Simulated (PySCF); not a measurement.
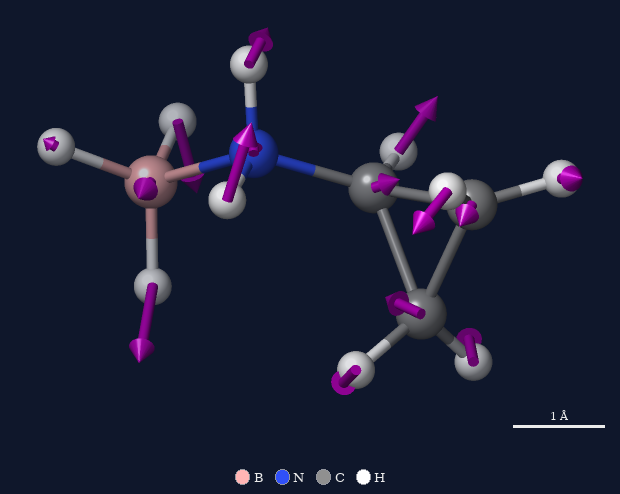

This is a relaxation of C3H10BN. The starting structure is drawn; purple arrows show the displacements, magnified 10 times. The two geometries are superimposed by the best rigid fit.

The picture is a ball-and-stick view, seen at a tilt.

The start comes from GFN2-xTB. Its atoms were then displaced at random by about 0.01 Å.

Theory: PBE0-D3(BJ)/def2-SVP geometry optimisation, gas phase in PySCF 2.14.0, density-fitted response routines. 

Which element moves most?

Answer. Hydrogen: up to 0.12 Å, against 0.07 Å for carbon.

Describe the change and its energy.

Answer. The energy falls by 17.7 kJ/mol in 5 geometry steps. An H atom moves most after the best rigid fit: 0.12 Å. Largest moves by element: H 0.12 Å, C 0.07 Å, B 0.04 Å, N 0.02 Å. Among the contacts that change: B–H 1.165 → 1.224 Å, C–C 1.531 → 1.486 Å, B–H 1.183 → 1.226 Å, C–H 1.055 → 1.093 Å. Bond angles that change, for instance: C–C–H 113.9° → 117.3°, H–B–H 115.4° → 113.2°, B–N–C 113.1° → 115.3°. The run took 48 s on 1 thread of Arm Neoverse N1, with other jobs on the host.
